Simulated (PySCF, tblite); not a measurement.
**C2H6AsB2O radical: geometry, infrared bands and EPR parameters**

Aim: predict the infrared bands and EPR parameters of C2H6AsB2O radical (`BOB([AsH2])[C]=C`).

The runs use tblite 0.8.0 and PySCF 2.14.0, with density-fitted response routines of our own; the level of theory stands in each step. All values are computed, except where a source is named. Atoms count from 0, in the outputs and in this text.

## Step 1: Starting geometry

12 atoms, charge 0, multiplicity 2; geometry from: force field or distance geometry start.

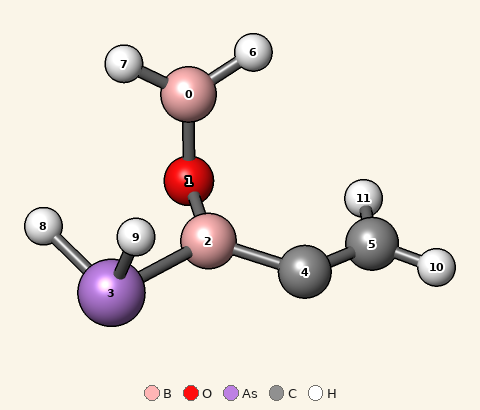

As it starts; boron pink, oxygen red, arsenic purple, carbon grey, hydrogen white, atoms numbered; sticks join atoms by distance.

## Step 2: Relaxing the molecule with GFN2-xTB

The job: settings as JSON, then the geometry in Å.

```
{"job": {"kind": "relax", "xc": "GFN2-xTB", "basis": "xTB"}, "charge": 0, "multiplicity": 2}
B      0.609700     1.662700    -0.170500
O      0.536000     0.704600     0.920000
B      0.277200    -0.603200     0.311400
As     1.818600    -1.797700    -0.259300
C     -1.202300    -1.145100     0.188500
C     -2.271200    -0.451300     0.584300
H     -0.372800     2.248900    -0.506600
H      1.641400     1.915700    -0.682900
H      2.859100    -0.639900    -0.152700
H      1.536000    -1.546900    -1.762800
H     -3.258800    -0.880500     0.470900
H     -2.171600     0.532000     1.033600
```

Run with:

```console
$ OMP_NUM_THREADS=1 python probes_run.py task.json out
```

This one command runs all jobs of the session in turn.

Output:

```text
step      E/eV     max force
  0    -438.91272    3.792
  1    -439.24039    2.587
  2    -439.41804    2.914
  3    -439.50473    0.925
  4    -439.54177    0.568
  5    -439.58850    0.509
  6    -439.61883    0.536
  7    -439.67041    0.643
  8    -439.70473    0.510
  9    -439.73632    0.539
 10    -439.77255    0.595
 11    -439.82331    0.675
 12    -439.88010    0.762
 13    -439.94694    0.823
 14    -440.00127    0.735
 15    -440.03581    0.792
 16    -440.07395    0.900
 17    -440.11213    0.683
 18    -440.17471    0.635
 19    -440.24283    0.943
 20    -440.29544    1.226
 21    -440.36123    0.597
 22    -440.45860    0.717
 23    -440.51227    0.991
 24    -440.61395    1.114
 25    -440.65552    0.760
 26    -440.70112    0.540
 27    -440.73541    0.699
 28    -440.75559    0.449
 29    -440.76909    0.388
 30    -440.77651    0.174
 31    -440.78022    0.162
 32    -440.78580    0.228
 33    -440.79058    0.219
 34    -440.79674    0.293
 35    -440.80326    0.284
 36    -440.80970    0.225
 37    -440.81447    0.206
 38    -440.81957    0.205
 39    -440.82339    0.167
 40    -440.82556    0.120
 41    -440.82671    0.096
 42    -440.82787    0.111
 43    -440.82966    0.150
 44    -440.83178    0.142
 45    -440.83346    0.095
 46    -440.83458    0.073
 47    -440.83562    0.083
 48    -440.83688    0.106
 49    -440.83837    0.105
 50    -440.83967    0.093
 51    -440.84074    0.105
 52    -440.84203    0.120
 53    -440.84421    0.159
 54    -440.84775    0.186
 55    -440.85253    0.205
 56    -440.85809    0.231
 57    -440.86491    0.204
 58    -440.87086    0.161
 59    -440.87317    0.433
 60    -440.87577    0.196
 61    -440.87843    0.207
 62    -440.88095    0.107
 63    -440.88442    0.194
 64    -440.88860    0.218
 65    -440.89167    0.178
 66    -440.89651    0.153
 67    -440.90413    0.219
 68    -440.91461    0.526
 69    -440.92273    0.587
 70    -440.94327    0.441
 71    -440.96450    0.388
 72    -440.98496    0.480
 73    -440.99014    0.219
 74    -440.99599    0.321
 75    -441.00003    0.206
 76    -441.00387    0.166
 77    -441.01031    0.234
 78    -441.01636    0.249
 79    -441.02475    0.244
 80    -441.03393    0.298
 81    -441.04245    0.301
 82    -441.04408    0.295
 83    -441.04972    0.119
 84    -441.05120    0.103
 85    -441.05301    0.100
 86    -441.05465    0.097
 87    -441.05578    0.073
 88    -441.05660    0.067
 89    -441.05743    0.061
 90    -441.05878    0.067
 91    -441.06026    0.091
 92    -441.06213    0.109
 93    -441.06394    0.102
 94    -441.06619    0.121
 95    -441.06782    0.124
 96    -441.06906    0.094
 97    -441.07027    0.112
 98    -441.07272    0.085
 99    -441.07474    0.090
100    -441.07633    0.102
101    -441.07746    0.105
102    -441.07844    0.105
103    -441.07969    0.136
104    -441.08106    0.091
105    -441.08225    0.104
106    -441.08289    0.074
107    -441.08334    0.056
108    -441.08368    0.049
109    -441.08404    0.059
110    -441.08423    0.053
111    -441.08441    0.056
112    -441.08465    0.045
113    -441.08502    0.055
114    -441.08550    0.049
115    -441.08597    0.044
116    -441.08630    0.054
117    -441.08655    0.047
118    -441.08682    0.049
119    -441.08706    0.045
120    -441.08730    0.047
121    -441.08760    0.049
122    -441.08789    0.045
123    -441.08808    0.030
124    -441.08825    0.030
125    -441.08837    0.039
126    -441.08850    0.042
127    -441.08863    0.036
128    -441.08875    0.020
129    -441.08883    0.017
130    -441.08890    0.025
131    -441.08900    0.031
132    -441.08918    0.032
133    -441.08955    0.047
134    -441.09032    0.067
135    -441.09165    0.105
136    -441.09319    0.134
137    -441.09266    0.287
138    -441.09526    0.090
139    -441.09608    0.033
140    -441.09640    0.040
141    -441.09655    0.044
142    -441.09669    0.033
143    -441.09689    0.044
144    -441.09726    0.045
145    -441.09797    0.055
146    -441.09914    0.088
147    -441.09932    0.166
148    -441.10030    0.114
149    -441.10170    0.145
150    -441.10249    0.068
151    -441.10326    0.111
152    -441.10415    0.053
153    -441.10527    0.063
154    -441.10648    0.037
155    -441.10167    0.368
156    -441.10738    0.042
157    -441.10785    0.027
158    -441.10442    0.297
159    -441.10832    0.030
160    -441.10854    0.020
161    -441.10856    0.075
162    -441.10881    0.010
```

Step by step: (not every step is listed) (the energy doesn't fall at every step)

| step | energy from step 0 (eV) | largest force (eV/Å) |
| --- | --- | --- |
| 0 | 0.0000 | 3.7917 |
| 1 | -0.3277 | 2.5873 |
| 2 | -0.5053 | 2.9143 |
| 3 | -0.5920 | 0.9248 |
| 4 | -0.6291 | 0.5681 |
| 5 | -0.6758 | 0.5092 |
| 6 | -0.7061 | 0.5358 |
| 7 | -0.7577 | 0.6428 |
| 8 | -0.7920 | 0.5100 |
| 22 | -1.5459 | 0.7168 |
| 36 | -1.8970 | 0.2247 |
| 50 | -1.9270 | 0.0934 |
| 64 | -1.9759 | 0.2178 |
| 78 | -2.1036 | 0.2487 |
| 92 | -2.1494 | 0.1087 |
| 106 | -2.1702 | 0.0737 |
| 120 | -2.1746 | 0.0467 |
| 134 | -2.1776 | 0.0673 |
| 148 | -2.1876 | 0.1136 |
| 157 | -2.1951 | 0.0266 |
| 158 | -2.1917 | 0.2969 |
| 159 | -2.1956 | 0.0296 |
| 160 | -2.1958 | 0.0203 |
| 161 | -2.1958 | 0.0750 |
| 162 | -2.1961 | 0.0101 |

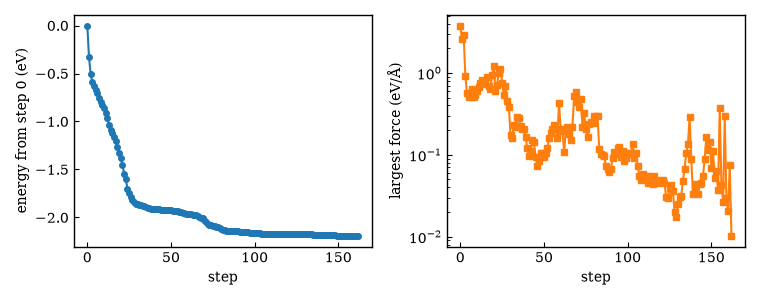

Energy and largest force along the relaxation.

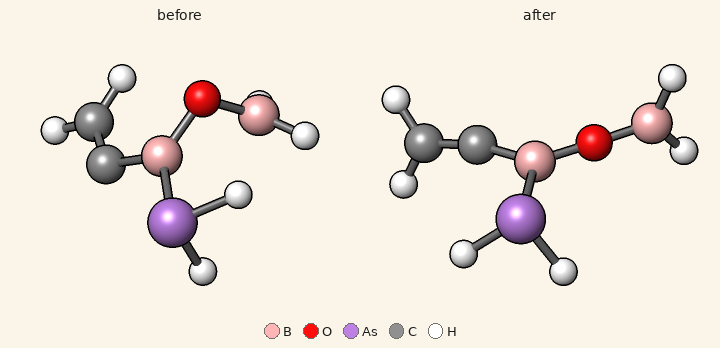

Before and after, at one scale.

Distances of close pairs at the start and the end, largest changes first:

| bond | before (Å) | after (Å) | change (Å) |
| --- | --- | --- | --- |
| B0–O1 | 1.453 | 1.293 | -0.160 |
| O1–B2 | 1.466 | 1.321 | -0.145 |
| B2–C4 | 1.580 | 1.468 | -0.113 |
| B2–As3 | 2.032 | 2.088 | +0.056 |
| As3–H8 | 1.560 | 1.506 | -0.054 |
| As3–H9 | 1.550 | 1.506 | -0.044 |
| C4–C5 | 1.334 | 1.294 | -0.040 |
| B0–H6 | 1.192 | 1.184 | -0.009 |

The final coordinates are the input of the step that follows.

## Step 3: Harmonic vibrations with GFN2-xTB

The job: settings as JSON, then the geometry in Å.

```
{"job": {"kind": "ir", "xc": "GFN2-xTB", "basis": "xTB"}, "charge": 0, "multiplicity": 2}
B      1.095573     2.377858    -0.407020
O      0.678685     1.181910    -0.145485
B      0.269418    -0.037300     0.156083
As     1.668022    -1.583001     0.039084
C     -1.078864    -0.419567     0.592193
C     -2.240872    -0.955573     0.784321
H      0.919421     2.837309    -1.483523
H      1.656187     3.004328     0.426333
H      1.920088    -1.369446    -1.430592
H      0.668021    -2.654750    -0.306443
H     -2.755635    -1.562253     0.044337
H     -2.798845    -0.820202     1.704687
```

Output:

```text
mode    cm-1     km/mol
  1      56.0      0.10
  2      84.2      1.59
  3      91.6      0.70
  4     108.0      1.32
  5     168.8      4.52
  6     260.4      0.01
  7     270.1      3.40
  8     298.8     15.98
  9     331.9      7.84
 10     393.7     20.64
 11     473.2      2.16
 12     641.5      7.76
 13     654.4      9.10
 14     835.3     12.13
 15     855.3     31.57
 16     870.6     99.46
 17     909.5      5.81
 18     939.9     55.15
 19    1009.6    173.01
 20    1110.2     68.53
 21    1238.6      6.33
 22    1370.0      3.86
 23    1548.9    262.56
 24    1824.6    158.43
 25    1884.7    777.57
 26    1892.7    630.46
 27    2500.5    193.36
 28    2504.1    236.25
 29    2943.4     22.18
 30    2982.7     20.72
```

The strongest bands and the atoms that carry them (share of the mass-weighted mode):

| cm⁻¹ | km/mol | atoms |
| --- | --- | --- |
| 871 | 99.5 | H7 36 %, H6 35 %, B0 26 % |
| 1010 | 173.0 | H9 50 %, H8 49 % |
| 1549 | 262.6 | O1 57 %, B0 29 %, B2 13 % |
| 1825 | 158.4 | C4 62 %, C5 33 % |
| 1885 | 777.6 | H8 96 % |
| 1893 | 630.5 | H9 96 % |
| 2500 | 193.4 | H7 59 %, H6 30 %, B0 11 % |
| 2504 | 236.2 | H6 63 %, H7 33 % |

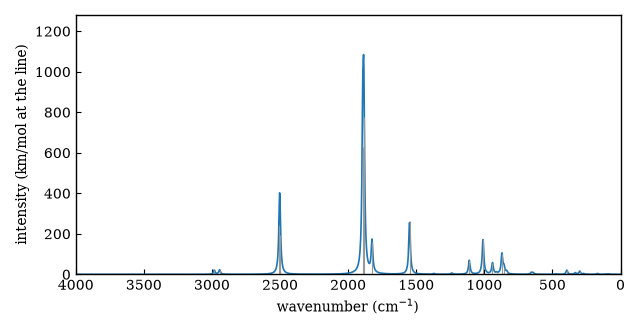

The infrared spectrum from these modes, unscaled. Lines are broadened to a width of 14 cm⁻¹ (Lorentzian).

## Step 4: EPR parameters: B3LYP/def2-TZVP-core+pcH-1

Settings changed since step 3:

```diff
@@ -1,2 +1,2 @@
-{"job": {"kind": "ir", "xc": "GFN2-xTB", "basis": "xTB"}, "charge": 0, "multiplicity": 2}
+{"job": {"kind": "epr", "basis": "pcH-1"}, "charge": 0, "multiplicity": 2}
 B      1.095573     2.377858    -0.407020
```

Level: UKS B3LYP, def2-TZVP-core on As, pcH-1 on B C H O, non-relativistic, mean-field spin-orbit, GIAO.

Output:

```text
UKS, coarse grid
  cycle   1  E = -2440.57347648  |g| = 1.43e+00
  cycle   2  E = -2440.36231062  |g| = 1.06e+00
  cycle   3  E = -2440.54405968  |g| = 6.67e-01
  cycle   4  E = -2440.68872540  |g| = 1.07e-01
  cycle   5  E = -2440.69049828  |g| = 4.76e-02
  cycle   6  E = -2440.69143325  |g| = 1.94e-02
  cycle   7  E = -2440.69163211  |g| = 4.50e-03
  cycle   8  E = -2440.69164670  |g| = 1.79e-03
  cycle   9  E = -2440.69165244  |g| = 7.60e-04
UKS, final grid
  cycle   1  E = -2440.69164085  |g| = 7.48e-04
  cycle   2  E = -2440.69164099  |g| = 1.11e-03
  cycle   3  E = -2440.69164165  |g| = 2.64e-04
  cycle   4  E = -2440.69164178  |g| = 2.04e-04
  cycle   5  E = -2440.69164190  |g| = 1.05e-04
  cycle   6  E = -2440.69164190  |g| = 1.76e-05
E = -2440.69164190 Eh   <S^2> = 0.7565 (exact 0.7500)
g shifts (ppm)      1          2          3
  rmc          -145       -145       -145
  gc              6         20         34
  oz_so       -2143        917       5222
  total       -2282        792       5112
hyperfine (MHz)  atom isotope    a_iso     a_fc   dipolar eigenvalues
    0   11B      -4.66      -4.66     -1.42     -0.63      2.05
    1   17O     -11.09     -11.01    -20.67      9.73     10.93
    2   11B     -27.00     -27.19    -11.06     -3.90     14.96
    3  75As      18.60      20.63    -22.44    -20.08     42.53
    4   13C      49.16      49.30    -67.22    -54.82    122.04
    5   13C     -47.57     -47.61    -10.84      3.33      7.51
    6    1H      18.60      18.60     -1.19     -0.88      2.08
    7    1H      15.28      15.28     -1.17     -1.03      2.21
    8    1H       9.82       9.80     -1.80     -1.13      2.92
    9    1H      14.77      14.77     -2.74     -1.41      4.15
   10    1H     155.10     155.09     -5.52     -1.79      7.31
   11    1H     150.85     150.84     -5.94     -1.97      7.91
```

Wall time 2.6 min (1 thread of Arm Neoverse V1, shared host); peak memory 1.1 GiB.

Principal g values 2.00004, 2.00311, 2.00743; g(iso) = 2.00353, against 2.00232 for a free electron.

Mean a(iso) over the nuclei that a row names, and the largest dipolar term of the row (other rows stand at the frozen geometry):

| nuclei | isotope | a(iso) (MHz) | a(iso) (G, at g = 2.0023) | largest dipolar term (MHz) |
| --- | --- | --- | --- | --- |
| H10 | 1H | 155.1 | 55.3 | 7.3 |
| H11 | 1H | 150.8 | 53.8 | 7.9 |
| C4 | 13C | 49.2 | 17.5 | 122.0 |
| C5 | 13C | -47.6 | -17.0 | -10.8 |
| B2 | 11B | -27.0 | -9.6 | 15.0 |
| As3 | 75As | 18.6 | 6.6 | 42.5 |
| H6, H7 | 1H | 16.9 | 6.0 | 2.2 |
| H8, H9 | 1H | 12.3 | 4.4 | 4.2 |
| O1 | 17O | -11.1 | -4.0 | -20.7 |
| B0 | 11B | -4.7 | -1.7 | 2.0 |

Mulliken spin populations:

| atom | value (e) |
| --- | --- |
| B0 | -0.01 |
| O1 | 0.05 |
| B2 | 0.08 |
| As3 | 0.05 |
| C4 | 0.81 |
| C5 | -0.13 |
| H6 | 0.01 |
| H7 | 0.01 |
| H8 | 0.00 |
| H9 | 0.01 |
| H10 | 0.07 |
| H11 | 0.06 |

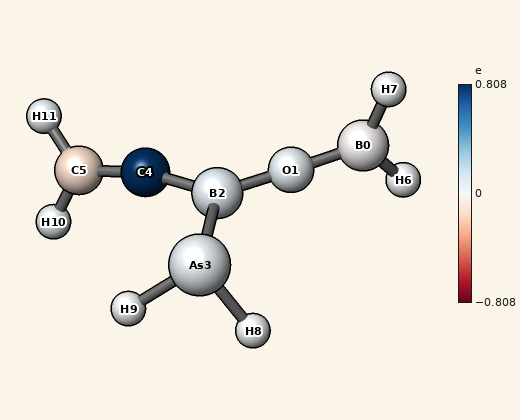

Mulliken spin populations, as colours on the atoms.

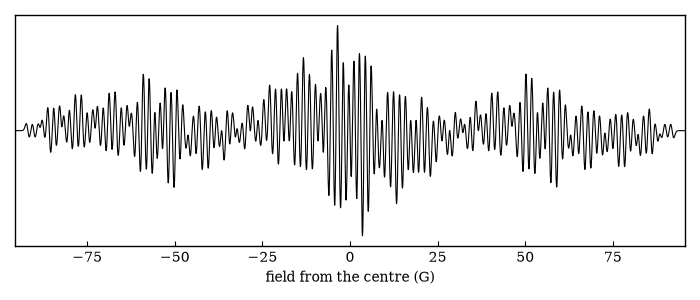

First-order isotropic spectrum (first derivative, main isotopes with spin only, couplings over 0.8 MHz, Gaussian width 0.5 G; couplings of the frozen geometry, rotation of groups not averaged beyond the rows shown).

Orbitals, density, ELF and potential are computed afterwards from the orbital file.

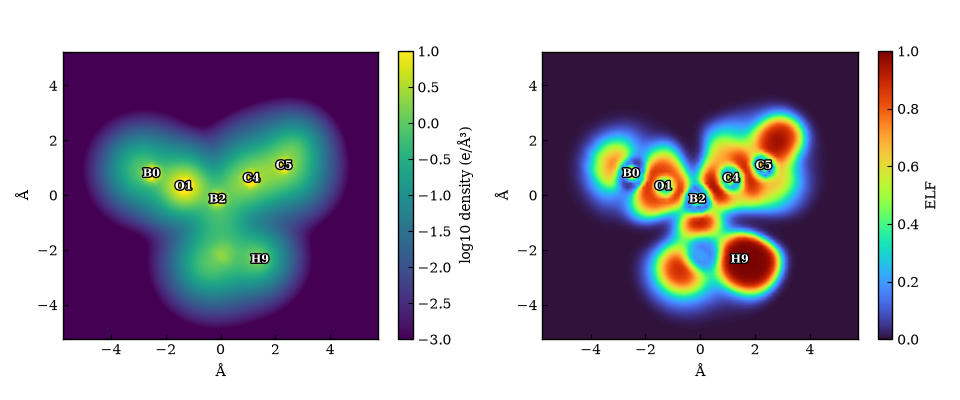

Density (left) and ELF (right) in a plane through or near 6 of the atoms.

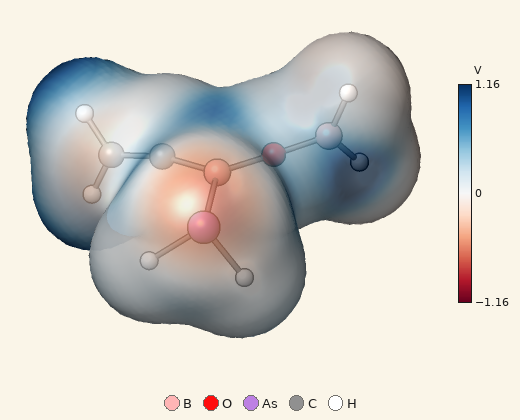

Electrostatic potential on the surface of density 0.002 e/bohr³; red is low, blue high. It runs from -0.54 V near As3 to 1.16 V near B0.

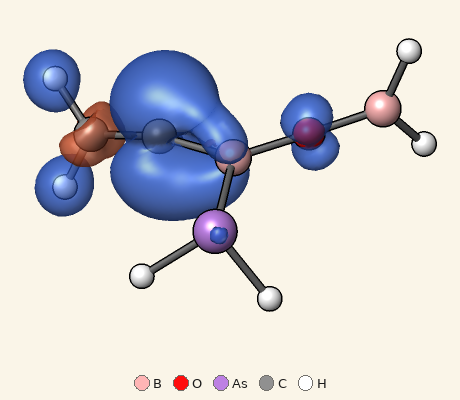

Spin density at ±0.03 e/Å³ (alpha excess blue, beta excess red).

## Step 5: Outcome

```
                                 quantity                  value
strongest single infrared mode (GFN2-xTB)  1885 cm⁻¹, 778 km/mol
             zero-point energy (GFN2-xTB)          44.4 kcal/mol
                           g(iso) (B3LYP)                2.00353
                                     ⟨S²⟩     0.757 (exact 0.75)
       largest a(iso) (averaged by class)   1H on H10, 155.1 MHz
    surface potential, least and greatest     -0.54 V and 1.16 V
```

What this shows: Over 162 steps the energy fell by 2.196 eV; of the close pairs, B0–O1 changed most, 1.453 to 1.293 Å. All 30 modes are real, so the xTB geometry is a minimum. The strongest single mode, at 1885 cm⁻¹, moves mainly H8. GFN2-xTB is a fitted tight-binding method: band positions and strengths are rough. Its intensities can rank the bands wrongly. Most of the unpaired spin sits on C4 (0.81 e). The isotropic g lies 1.2 ppt above the free-electron value. The hyperfine terms hold no scalar relativity, which the heavier nuclei need.
